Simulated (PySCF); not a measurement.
NMR shielding calculation of C7H14

C7H14 (2,3,3-trimethyl-1-butene), computed with GIAO HF/6-31G-J NMR shielding, non-relativistic, gas phase (PySCF 2.14.0).

The geometry comes from this level: GFN2-xTB. It belongs to a series of runs on one base structure; here: HF/6-31G-J; level_shift 0.1; aux def2-qzvpp-jkfit. Figures and captions count atoms from 1; the log counts them from 0 in places.

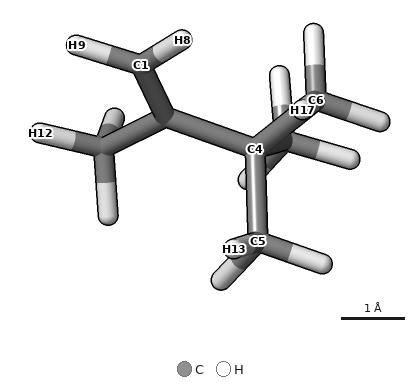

Fig. 1: The input geometry (stick view, seen at a tilt; atoms are numbered from 1 in the order of the input).

## Input
```
{"job": {"kind": "nmr", "xc": "HF", "basis": "6-31G-J", "pop": true, "scf": {"level_shift": 0.1, "aux": "def2-qzvpp-jkfit"}}, "charge": 0, "multiplicity": 1}
C      1.243704    -0.404801     1.678778
C      0.868744    -0.348657     0.410096
C      1.803183    -0.832774    -0.662967
C     -0.475518     0.194555    -0.049512
C     -0.258735     1.559400    -0.720603
C     -1.449679     0.385796     1.117360
C     -1.119366    -0.769113    -1.055206
H      0.623826    -0.088956     2.497221
H      2.215095    -0.782409     1.954470
H      1.455639    -1.781299    -1.071068
H      1.872696    -0.119592    -1.480950
H      2.799117    -0.985901    -0.254667
H      0.253739     2.237463    -0.041642
H     -1.217185     1.998802    -0.989012
H      0.335196     1.466161    -1.626143
H     -2.418187     0.704113     0.736592
H     -1.092334     1.148909     1.804081
H     -1.586634    -0.545013     1.662684
H     -0.528773    -0.850340    -1.963519
H     -1.224316    -1.759669    -0.616812
H     -2.109133    -0.409731    -1.329651
```

The first line tells a small driver script what to run in PySCF; the rest is the geometry in Å.

Machine: 1 CPU thread, shared host.

Launch command:
```bash
OMP_NUM_THREADS=1 python <driver script> task.json out
```

## What the program printed
```
final grid: 153664 points
cycle   1  E = -273.0669433073  dE =  1.511e+00  |g| = 4.237e-01  |ddm| = 3.649e+00
cycle   2  E = -273.1309649719  dE = -6.402e-02  |g| = 1.390e-01  |ddm| = 5.958e-01
cycle   3  E = -273.1369518567  dE = -5.987e-03  |g| = 5.397e-02  |ddm| = 2.257e-01
cycle   4  E = -273.1379377211  dE = -9.859e-04  |g| = 7.955e-03  |ddm| = 9.476e-02
cycle   5  E = -273.1379673552  dE = -2.963e-05  |g| = 2.428e-03  |ddm| = 2.344e-02
cycle   6  E = -273.1379707708  dE = -3.416e-06  |g| = 6.896e-04  |ddm| = 7.155e-03
cycle   7  E = -273.1379711399  dE = -3.692e-07  |g| = 2.545e-04  |ddm| = 2.213e-03
cycle   8  E = -273.1379711954  dE = -5.544e-08  |g| = 1.095e-04  |ddm| = 7.704e-04
cycle   9  E = -273.1379712062  dE = -1.078e-08  |g| = 3.141e-05  |ddm| = 3.779e-04
cycle  10  E = -273.1379712073  dE = -1.174e-09  |g| = 7.449e-06  |ddm| = 1.291e-04
cycle  11  E = -273.1379712074  dE = -6.594e-11  |g| = 2.129e-06  |ddm| = 2.902e-05
level shift removed, Fock matrix diagonalised once more
converged SCF energy = -273.1379712074

GIAO shielding tensors (ppm)
atom      isotropic    diamagn.    paramagn.     s11        s22        s33       span
  0 C       80.010     256.912    -176.902    -37.111    110.058    167.084    204.196
  1 C       34.467     252.499    -218.032   -110.292     38.949    174.743    285.035
  2 C      178.134     244.428     -66.294    162.985    175.249    196.168     33.183
  3 C      170.056     231.583     -61.527    158.698    171.846    179.623     20.924
  4 C      169.781     245.802     -76.021    151.282    160.260    197.801     46.519
  5 C      169.389     245.757     -76.368    155.081    160.743    192.342     37.261
  6 C      171.335     245.893     -74.558    157.367    162.179    194.459     37.093
  7 H       28.277      33.413      -5.135     25.253     25.749     33.831      8.578
  8 H       28.319      32.339      -4.020     25.573     26.451     32.933      7.360
  9 H       31.440      30.277       1.163     26.653     30.816     36.851     10.198
 10 H       31.649      30.475       1.174     26.388     32.186     36.372      9.984
 11 H       31.726      31.626       0.100     26.792     30.332     38.055     11.262
 12 H       32.609      31.353       1.256     28.690     30.134     39.003     10.313
 13 H       32.467      32.728      -0.262     28.482     30.171     38.746     10.264
 14 H       32.059      31.551       0.508     27.419     31.026     37.733     10.314
 15 H       32.582      33.053      -0.471     28.595     30.581     38.569      9.974
 16 H       31.955      32.468      -0.513     28.193     29.620     38.053      9.860
 17 H       32.191      31.949       0.241     28.535     29.601     38.436      9.901
 18 H       32.064      31.676       0.388     27.385     31.340     37.468     10.083
 19 H       32.475      31.374       1.102     29.081     29.336     39.009      9.928
 20 H       32.589      32.830      -0.242     28.421     30.574     38.771     10.350
```

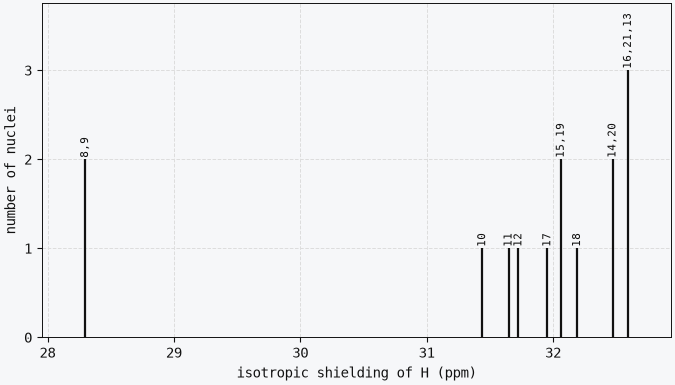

Fig. 2: Isotropic shieldings of the hydrogen nuclei in this fixed geometry, labelled by atom number; shielding grows to the right, so chemical shift grows to the left. The least shielded is H8 (28.3 ppm), the most shielded H13 (32.6 ppm).

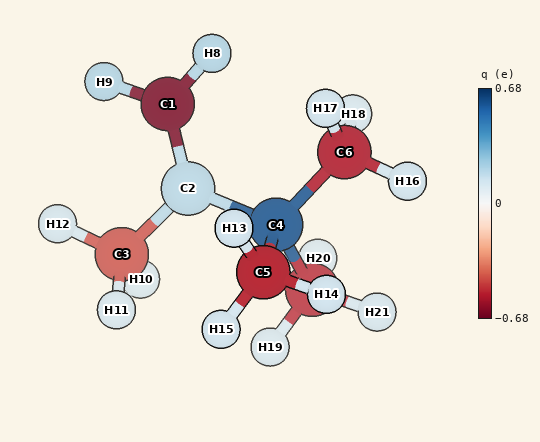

Fig. 3: ESP-fitted charges, as the colour of each atom (ball-and-stick view, seen at a tilt; atoms are numbered from 1 in the order of the input). By element: C −0.65 to +0.59 and H +0.12 to +0.22 e.

## Key numbers

```csv
quantity,value
outcome,converged
total energy,−273.137971 hartree
HOMO,−9.33 eV
LUMO,5.12 eV
dipole moment,0.49 D
"isotropic shielding, C",34.5 to 178.1 ppm
"isotropic shielding, H",28.3 to 32.6 ppm
wall time,6.3 s
peak memory,0.78 GiB
```

## Remarks

Settings chosen away from the usual ones: HF/6-31G-J; level_shift 0.1; aux def2-qzvpp-jkfit.

Hardware used: one thread of Arm Neoverse V2. The machine was shared with other jobs.
